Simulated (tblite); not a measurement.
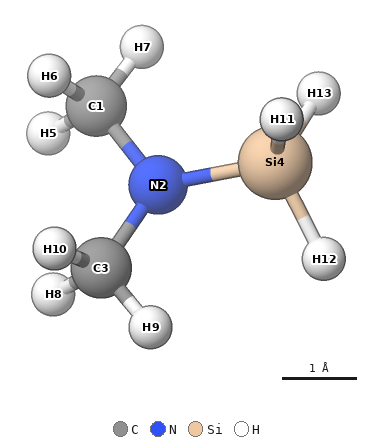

**Figure 1.** The starting structure (ball-and-stick view, seen at a tilt; atoms are numbered from 1 in the order of the input).

**Molecular dynamics of C2H9NSi (part 1 of 3)**

C2H9NSi, computed with GFN2-xTB Langevin dynamics, gas phase (tblite 0.8.0).

The program's output:
```
t/fs     T/K      E/eV
    0.0   500.1   -368.46844
   25.0   466.2   -367.90890
   50.0   345.7   -367.43816
   75.0   367.7   -367.52690
  100.0   574.9   -367.59586
  125.0   701.7   -367.64326
  150.0   640.5   -367.58344
  175.0   551.3   -367.51823
  200.0   728.4   -367.72122
  225.0   653.2   -367.32888
  250.0   861.7   -366.97810
  275.0   925.7   -367.01529
  300.0   785.6   -366.87310
  325.0   613.4   -367.21940
  350.0   494.9   -367.32948
  375.0   813.5   -367.27745
  400.0   748.5   -367.02246
  425.0  1034.2   -367.51716
  450.0   609.1   -366.69200
  475.0   974.6   -367.24265
  500.0   917.2   -366.65276
  525.0  1081.1   -367.04991
  550.0  1115.4   -366.81170
  575.0  1105.5   -367.50829
  600.0   887.1   -367.06386
  625.0   546.2   -366.67327
  650.0   848.4   -366.92988
  675.0  1203.9   -367.60797
  700.0   849.2   -366.85466
  725.0  1024.0   -367.44784
  750.0  1019.5   -367.02459
  775.0   720.9   -367.33793
  800.0  1056.9   -367.49840
  825.0   872.9   -367.12189
  850.0   523.7   -366.68550
  875.0   824.7   -366.92209
  900.0   785.4   -367.04691
  925.0   839.2   -367.21885
  950.0   912.3   -367.39404
  975.0   768.9   -367.40825
 1000.0   717.2   -367.36962
```

Trajectory as extended XYZ (Å, eV, eV/Å), 41 frames, from step=0 to step=40:
```
13
Properties=species:S:1:pos:R:3:forces:R:3 step=0 time_fs=0.0 energy=-368.46844 temperature=500.1
C    -0.3707    1.3605    0.4579   -0.0034   0.0055   0.0019
N    -0.0249    0.0859   -0.1171   -0.0021   0.0013   0.0089
C    -1.1835   -0.7410   -0.3378   -0.0010   0.0005  -0.0006
Si    1.5369   -0.6001    0.0996    0.0005   0.0002  -0.0023
H    -1.0889    1.8762   -0.1870    0.0019  -0.0006  -0.0044
H    -0.8255    1.2537    1.4513    0.0040  -0.0042   0.0001
H     0.5201    1.9764    0.5515   -0.0011  -0.0024  -0.0005
H    -1.8976   -0.2150   -0.9791    0.0015  -0.0034  -0.0006
H    -0.8879   -1.6653   -0.8275   -0.0035   0.0021   0.0006
H    -1.6938   -0.9925    0.6013    0.0046   0.0010  -0.0031
H     1.8001   -1.2033    1.4196   -0.0012   0.0002   0.0012
H     1.6406   -1.6410   -0.9221    0.0002   0.0001  -0.0005
H     2.4708    0.5059   -0.1069   -0.0004  -0.0001  -0.0006
13
Properties=species:S:1:pos:R:3:forces:R:3 step=1 time_fs=25.0 energy=-367.90890 temperature=466.2
C    -0.3447    1.3856    0.4409   -0.1060  -2.6045  -0.3861
N    -0.0259    0.0902   -0.1890   -0.4777  -0.7959  -0.4605
C    -1.1929   -0.7883   -0.2832    1.3952  -1.8070   0.1967
Si    1.5241   -0.5764    0.1078    0.2672  -1.1529   0.5878
H    -1.3231    1.5841    0.0868   -1.0596   0.7027   0.1780
H    -0.2838    1.2090    1.5080   -0.0698   0.8793   0.2210
H     0.3299    2.0322   -0.0232    1.0603   1.3865   0.1438
H    -2.0176   -0.2342   -0.6142   -1.2659   0.8384  -0.2136
H    -1.0996   -1.6366   -1.0660    0.4384   1.2054   1.3053
H    -1.3903   -1.2525    0.7252   -0.1223   0.2404  -0.9162
H     1.7274   -1.2302    1.4893   -0.2429   0.2300  -0.7656
H     1.9017   -1.5369   -0.9471   -0.3002   0.1440   0.1985
H     2.4254    0.5251    0.1330    0.4834   0.7336  -0.0891
13
Properties=species:S:1:pos:R:3:forces:R:3 step=2 time_fs=50.0 energy=-367.43816 temperature=345.7
C    -0.3294    1.4175    0.3756   -0.5030   0.3408  -2.0999
N    -0.0456    0.1569   -0.2051   -0.3985  -3.6087  -1.3959
C    -1.1277   -0.9141   -0.2800    1.0458   0.1232  -1.3839
Si    1.5110   -0.5644    0.1573   -0.0568   1.4876  -1.3225
H    -1.3810    1.6790    0.2031    0.1359   0.1834  -0.1789
H    -0.2123    1.2977    1.4186    0.6168   1.0567   1.2243
H     0.3383    2.0527   -0.2966   -0.7752   0.1187   1.8918
H    -2.1166   -0.5155   -0.5495    0.5009   0.2058   0.1353
H    -0.8873   -1.7432   -1.1123   -0.1596   1.8686   1.7761
H    -1.1781   -1.3908    0.6852   -0.2910  -0.4023   0.2018
H     1.3840   -1.1488    1.4650    0.4022  -0.2258   0.6421
H     1.6228   -1.5885   -0.8902    0.2164   0.0769   0.1771
H     2.4839    0.6586   -0.0317   -0.7340  -1.2249   0.3325
13
Properties=species:S:1:pos:R:3:forces:R:3 step=3 time_fs=75.0 energy=-367.52690 temperature=367.7
C    -0.4353    1.3728    0.3292    0.3474   1.7705  -2.1459
N     0.0097    0.1831   -0.2298   -1.2622  -4.2921  -1.2571
C    -1.0482   -0.9096   -0.2674    0.1202   0.7820  -1.1072
Si    1.4842   -0.5541    0.1753    1.7972   1.2627   1.5678
H    -1.4075    1.6430   -0.1643    0.9099   0.4544   0.0237
H    -0.6879    1.1085    1.2910   -0.2317   0.7687   2.8130
H     0.4555    2.0808    0.1033   -1.9235  -0.4900   0.9879
H    -1.9963   -0.5150   -0.6978    0.4467   0.0725   0.7276
H    -0.7347   -1.6265   -1.0212    0.2642  -0.1359  -0.0738
H    -1.2282   -1.5107    0.6383    0.0486   0.8189  -0.0013
H     1.8143   -0.8817    1.6614   -0.4356   0.0688  -0.9068
H     1.6759   -1.7193   -0.5978    0.0403  -0.7873  -0.5713
H     2.4376    0.5534   -0.0953   -0.1215  -0.2932  -0.0566
13
Properties=species:S:1:pos:R:3:forces:R:3 step=4 time_fs=100.0 energy=-367.59586 temperature=574.9
C    -0.5141    1.3231    0.3425    0.2918  -0.5337  -3.0470
N    -0.0045    0.1029   -0.2145   -0.3294  -2.9543   0.0941
C    -1.1598   -0.8925   -0.3555    0.9545   2.1263  -0.5301
Si    1.6020   -0.5002    0.2199   -2.4415  -1.2548  -0.9231
H    -1.1146    1.7997   -0.4618    0.4992   0.4476   0.3550
H    -1.1715    1.0136    1.0472   -1.8606  -0.0528   2.8601
H     0.3568    1.8048    0.6440    0.6855   1.6208   0.6755
H    -1.7881   -0.3740   -1.0701   -0.6198   0.0614  -0.0320
H    -0.8556   -1.7652   -0.8370    0.9741  -1.3273  -0.7110
H    -1.7635   -1.2246    0.4899    0.4456   0.6801   0.5271
H     1.5299   -1.0196    1.5669    0.3280  -0.1542   0.4703
H     1.7117   -1.5855   -0.7917    0.1406   0.1780   0.3708
H     2.5642    0.4815   -0.0219    0.9320   1.1629  -0.1098
13
Properties=species:S:1:pos:R:3:forces:R:3 step=5 time_fs=125.0 energy=-367.64326 temperature=701.7
C    -0.4209    1.3257    0.3709    0.7456  -1.6337  -2.7518
N    -0.0514   -0.0393   -0.0404   -0.3637  -0.6806   0.1323
C    -1.1841   -0.7612   -0.5238   -0.7951  -0.8383  -0.5059
Si    1.5688   -0.5168    0.2239    0.8269   0.7025  -1.8547
H    -0.5618    1.8778   -0.5950   -0.1507   0.1027   1.0243
H    -1.2901    1.2031    0.9337   -1.2738   0.6052   1.0084
H     0.4582    1.5782    0.8692    0.6964   1.4956   1.0352
H    -1.5959   -0.2434   -1.4048    0.1106  -0.1049  -0.0210
H    -1.0651   -1.8294   -0.7912    0.8277   0.6367  -0.0462
H    -2.0178   -0.8329    0.1833    0.0030   0.4367   0.4724
H     2.0523   -0.8225    1.5564   -0.0654   0.2288   0.4475
H     2.0256   -1.6860   -0.5718   -0.4319   0.2809   0.0988
H     2.2005    0.7845   -0.5157   -0.1299  -1.2316   0.9607
13
Properties=species:S:1:pos:R:3:forces:R:3 step=6 time_fs=150.0 energy=-367.58344 temperature=640.5
C    -0.3557    1.3206    0.4449    0.1335  -0.2982  -0.5875
N    -0.1247   -0.0416    0.0213    2.2642  -0.0219   0.7020
C    -1.1388   -0.7414   -0.6303   -1.6186  -1.5382   0.7376
Si    1.5520   -0.5219    0.1732   -1.4748   1.4277   1.6948
H    -0.2621    1.8198   -0.5162   -0.5561   1.3007   0.2650
H    -1.3531    1.4768    0.9605    1.2067  -0.1676  -0.5608
H     0.5384    1.5621    1.0484   -1.0003   0.3586   0.0451
H    -1.5855   -0.4183   -1.6029    1.1309  -0.1202   0.1249
H    -0.8039   -1.8230   -0.5761   -0.7606   1.0796  -0.7752
H    -2.0190   -0.6485    0.0433   -0.0552  -0.3686  -0.0925
H     1.7064   -0.2904    1.6409    0.1316  -0.1368  -0.1294
H     1.5471   -1.8834   -0.0483    0.1208  -1.9061  -0.6304
H     2.6351    0.2645   -0.3208    0.4777   0.3908  -0.7937
13
Properties=species:S:1:pos:R:3:forces:R:3 step=7 time_fs=175.0 energy=-367.51823 temperature=551.3
C    -0.5093    1.3810    0.4698   -0.6450  -2.3000   1.4411
N    -0.0849    0.0118    0.0606    1.1598   0.4093   0.2465
C    -1.0885   -0.6691   -0.7065   -1.8164  -1.6284   0.7568
Si    1.5997   -0.5942    0.2155   -1.4006   0.0438  -1.3089
H    -0.5158    1.9095   -0.4429   -0.0622   1.3441  -0.5183
H    -1.6231    1.2332    0.8435    1.9971   0.6702  -0.3494
H     0.1759    1.7939    1.2889   -1.1123  -0.5364  -1.3278
H    -1.5236   -0.3752   -1.7309    1.3696   0.4051   1.1885
H    -0.7652   -1.7481   -0.8098   -0.3872   1.1299   0.0172
H    -2.0518   -0.6807   -0.0371    1.2133  -0.1401  -0.9244
H     2.2377   -0.2090    1.5118   -0.4025  -0.1394  -0.5760
H     1.4018   -2.0976   -0.0698    0.2722   1.0099   0.4349
H     2.3541   -0.0636   -1.0235   -0.1857  -0.2682   0.9200
13
Properties=species:S:1:pos:R:3:forces:R:3 step=8 time_fs=200.0 energy=-367.72122 temperature=728.4
C    -0.5226    1.3553    0.4636   -0.0466  -2.7649   2.8947
N    -0.0409    0.0217    0.1067   -0.3128   0.4465  -0.7391
C    -1.0145   -0.6119   -0.7191   -1.4149  -1.9726  -0.7990
Si    1.5389   -0.6117    0.2004   -0.8291  -1.5840   0.6571
H    -0.6851    1.9823   -0.3372    0.1896   1.4370  -1.6792
H    -1.5398    1.0369    0.8295    0.5341   1.2144   0.4361
H     0.1491    1.7469    1.2780   -0.9480  -0.0919  -0.9275
H    -1.3107   -0.1147   -1.6918    0.3683   0.1963   1.1027
H    -0.7039   -1.6331   -1.0867    0.1043   0.8898   0.6351
H    -1.9876   -0.8288   -0.1293    1.1323   0.5591  -0.7054
H     2.3742   -0.0570    1.1982    0.2233   0.5000   1.1864
H     1.4185   -2.1268    0.4048    0.0094   0.9909  -0.1832
H     2.2903   -0.2641   -0.9177    0.9899   0.1794  -1.8786
13
Properties=species:S:1:pos:R:3:forces:R:3 step=9 time_fs=225.0 energy=-367.32888 temperature=653.2
C    -0.4778    1.4106    0.4017   -1.1245  -2.7578  -0.7768
N    -0.0954   -0.0239    0.1765   -1.3087   0.5092  -0.8947
C    -0.9561   -0.6631   -0.8027   -2.0996  -0.0247   0.7540
Si    1.5248   -0.6079    0.2635    0.2860   1.3801  -0.9360
H    -0.6730    2.0143   -0.4572    0.7854   0.2125  -1.1337
H    -1.4670    1.4237    0.8415   -0.0319  -0.1617   0.9793
H     0.3258    1.6880    0.9801    1.0150   1.5220   1.3654
H    -0.8990   -0.1462   -1.7150   -0.2621   1.2618  -1.2730
H    -0.8113   -1.6470   -1.1231    1.8036  -1.8394   0.1930
H    -2.0681   -0.8638   -0.5668    1.0526   1.4935   0.5463
H     2.0080    0.3645    1.3061    0.1727  -0.7448  -0.4662
H     1.1662   -1.9704    0.4033    0.1874  -1.0886   0.4627
H     2.3675   -0.6073   -1.0894   -0.4760   0.2379   1.1795
13
Properties=species:S:1:pos:R:3:forces:R:3 step=10 time_fs=250.0 energy=-366.97810 temperature=861.7
C    -0.4005    1.3448    0.3269    0.0050   0.2049  -0.7681
N    -0.1216   -0.0378    0.1329   -0.5935  -0.4305   0.3851
C    -1.0294   -0.5987   -0.7933   -1.6624  -0.3341   0.2970
Si    1.5045   -0.5917    0.3040    0.2435  -2.0243   2.4615
H    -0.4375    1.9406   -0.5890    0.2509  -0.1162  -0.6296
H    -1.3803    1.5383    0.7441    0.0555  -0.1313   0.9203
H     0.4898    1.6006    0.8214    0.3317   1.5515   1.4407
H    -0.8767   -0.2500   -1.7614    0.0700   1.5280  -1.9004
H    -0.9908   -1.6035   -0.9645    1.5192  -3.4468   0.1530
H    -2.1211   -0.6419   -0.5976    0.1908   1.5768   0.7339
H     2.5859   -0.0980    1.4298   -1.4793  -0.1472  -1.0285
H     1.4041   -2.1542    0.6473   -0.0408   1.5121  -0.4214
H     2.1051   -0.3296   -0.9207    1.1094   0.2570  -1.6435
13
Properties=species:S:1:pos:R:3:forces:R:3 step=11 time_fs=275.0 energy=-367.01529 temperature=925.7
C    -0.2656    1.3824    0.3490    0.7777   0.2580  -1.8949
N    -0.1026   -0.0767    0.1363   -2.0075   0.7099  -1.0125
C    -1.1118   -0.5574   -0.8157   -1.9274  -2.1014   1.6773
Si    1.4913   -0.6332    0.3001    1.1482  -0.4344  -2.1120
H    -0.2186    1.7003   -0.7138   -0.4029   0.8274   0.4636
H    -1.1887    1.7524    0.8008    0.0271  -0.6621   0.0048
H     0.5943    1.9169    0.8141   -0.5964  -0.8772   0.0275
H    -1.3264   -0.3481   -1.8215    1.0596   2.2716  -1.5588
H    -1.1262   -1.6378   -1.0125    1.2157  -0.5711   1.0432
H    -2.1605   -0.5077   -0.4051    0.7401   0.6703   0.5322
H     1.5748    0.0696    1.4755    0.9101   0.7636   2.4294
H     1.4187   -2.0676    0.2087    0.0534  -0.3067  -0.0355
H     2.7062   -0.0858   -0.5689   -0.9976  -0.5480   0.4356
13
Properties=species:S:1:pos:R:3:forces:R:3 step=12 time_fs=300.0 energy=-366.87310 temperature=785.6
C    -0.2248    1.4643    0.3520   -0.9665  -0.1561  -1.9662
N    -0.0406    0.0267   -0.0111   -1.8374   0.0998  -0.0500
C    -1.2008   -0.6724   -0.6460   -1.3769  -1.2947  -0.4708
Si    1.4958   -0.6459    0.2814   -0.1083  -1.9174   0.9747
H    -0.3039    1.9644   -0.6723   -0.5247  -0.0794   1.1978
H    -1.1357    1.6990    0.9965    1.0576  -0.5341  -0.8911
H     0.6515    1.9621    0.7748   -0.0762  -0.8060   0.2827
H    -1.5400   -0.6344   -1.7128    1.7171   1.4991  -0.2328
H    -1.2838   -1.8301   -0.6870    1.1827   1.4915   1.4739
H    -2.1629   -0.3524   -0.2428    0.1954   0.1514   1.0624
H     1.9550   -0.8189    1.8631   -0.4589   0.3822  -1.7452
H     1.4343   -1.9991   -0.3829   -0.0240   0.3758   0.5766
H     2.2504    0.0678   -0.6834    1.2201   0.7879  -0.2119
13
Properties=species:S:1:pos:R:3:forces:R:3 step=13 time_fs=325.0 energy=-367.21940 temperature=613.4
C    -0.3367    1.3894    0.3513    0.9931   1.3522   2.9714
N     0.0081    0.1451   -0.1989    0.4755  -0.8905  -0.2313
C    -1.1483   -0.6283   -0.3827   -0.6155  -2.6931  -3.5707
Si    1.4834   -0.6833    0.1848    0.4858  -0.1549  -0.3749
H    -0.6597    2.2142   -0.3134   -0.5000  -0.9166   0.1622
H    -0.9744    1.2603    1.3484    0.3932   0.3990  -2.0764
H     0.5970    1.7648    0.8023   -0.0148   0.3728  -0.1826
H    -1.6426   -0.5385   -1.3827    0.9828   0.4830  -0.9143
H    -1.0436   -1.7420   -0.4003    0.3310   0.7910   0.8736
H    -2.0032   -0.3261    0.0846   -1.6978   0.5969   2.9139
H     1.7486   -1.0176    1.5464   -0.2739  -0.3557   1.2700
H     1.6061   -2.0678   -0.4144   -0.2693   0.9747  -0.1580
H     2.6239    0.2554    0.1058   -0.2901   0.0411  -0.6828
```

Time and hardware: the tblite run behind this (13 atoms in its input) took 40 s of wall time on one thread (processor not recorded).
